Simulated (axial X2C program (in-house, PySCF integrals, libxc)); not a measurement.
**Run report: BaN, relativistic diatomic calculation**

BaN, single determinant with Ω = 1/2. Computed at this level: PBE0, two-component X2C with atomic mean-field Coulomb and Gaunt terms, Ba dyall-cv3z, N dyall-av3z (cores contracted) (axial X2C program (in-house, PySCF integrals, libxc)).

## Input file
```
{"zs": [56, 7], "q": 0, "bas": ["dyall-cv3z", "dyall-av3z"], "levels": ["PBE0", "HF", "TPSS"], "cc": true, "r0": 2.21, "thr": -2.0, "nmax": 90, "npts": 10, "nst": 2, "ntry": 6}
```

The line is the task of a batch: nuclear charges, charge, bases, the levels to run, a first guess of the distance and further settings. This report covers PBE0 with spin-orbit coupling. The log is that of the reference distance 1.991 Å, started from orbitals converged before.

The run was one of a batch that the task file lists, launched with:
```bash
python <driver script> task.json out
```

## The program's output
```
two-component X2C + atomic mean field  PBE0
basis functions 202  fitting functions 1011  grid points 5077
iter        total energy     max residual
   1      -8185.800505357     8.34e-05
   2      -8185.800505361     2.67e-05
   3      -8185.800505374     3.57e-05
   4      -8185.800505381     1.64e-05
converged
one-electron -11381.28150792  Coulomb 3303.17341653  exact exchange -50.88547995  xc functional -155.73039830  nuclear repulsion 104.18757744  atomic mean-field constant -5.26411318
```

## The points of the curve

```tsv
R (Å)	E (hartree)	dipole (D; origin at the first atom, positive when the second is positive)	highest filled (eV)	lowest empty (eV)
1.871	−8185.794700	−7.13	−4.66	−1.21
1.931	−8185.799196	−7.64	−4.43	−1.27
1.991	−8185.800505	−8.14	−4.21	−1.32
2.061	−8185.798800	−8.71	−3.99	−1.40
2.130	−8185.794342	−9.25	−3.78	−1.47
```

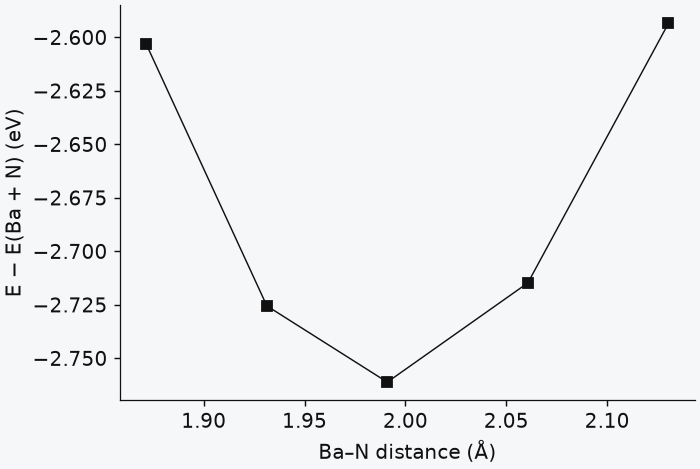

Fig. 1: Energy at 5 bond lengths, for one set of occupations held fixed; the line joins the points. A polynomial of degree 3 through 5 points gives rₑ = 1.989 Å, ωₑ = 649.9 cm⁻¹ and Bₑ = 0.3351 cm⁻¹. The minimum lies 2.76 eV below Ba + N, each computed as one determinant at the same level.

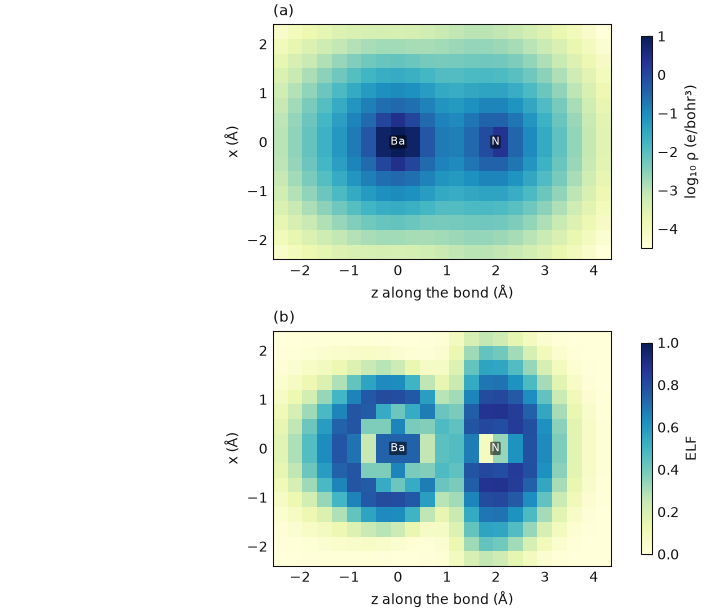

Fig. 2: (a) electron density on a logarithmic scale; (b) electron localisation function, in a plane that holds the axis, at 1.99 Å, on points 0.3 Å apart (one half computed, the other mirrored); the structure near the nuclei is finer than these points.

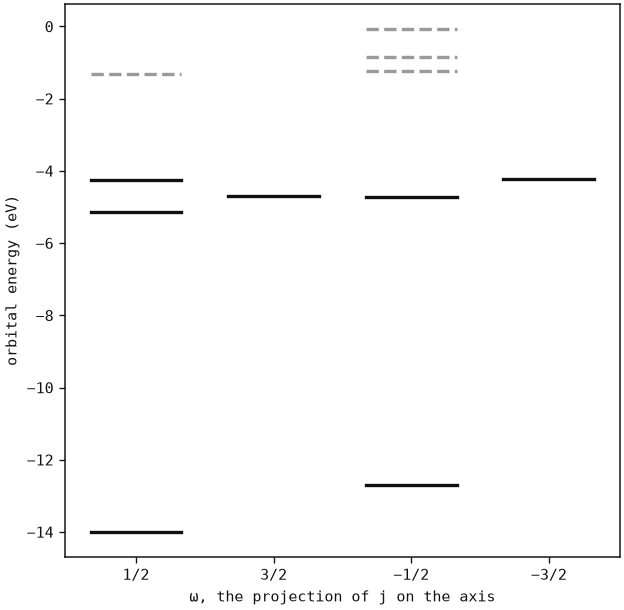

Fig. 3: Orbital energies near the frontier at 1.99 Å, filled (solid) and empty (dashed). The highest filled spinor (−3/2; 68 % N p, 26 % Ba d) lies at −4.21 eV, the lowest empty one (1/2; 71 % Ba s, 19 % Ba p) at −1.32 eV.

## Summary

```
                 quantity                                                                 value
                  outcome                                                             converged
           bond length rₑ                                                               1.989 Å
                       ωₑ                                                            649.9 cm⁻¹
    energy at the minimum                                                   −8185.80050 hartree
depth below the fragments                                                               2.76 eV
                 hardware  1 thread of Arm Neoverse V2, 24 GiB of memory available, shared host
                wall time                                                                 7.3 s
              peak memory                                                              0.99 GiB
```

## Remarks

To bear in mind: 5 of the 10 points asked for were kept.
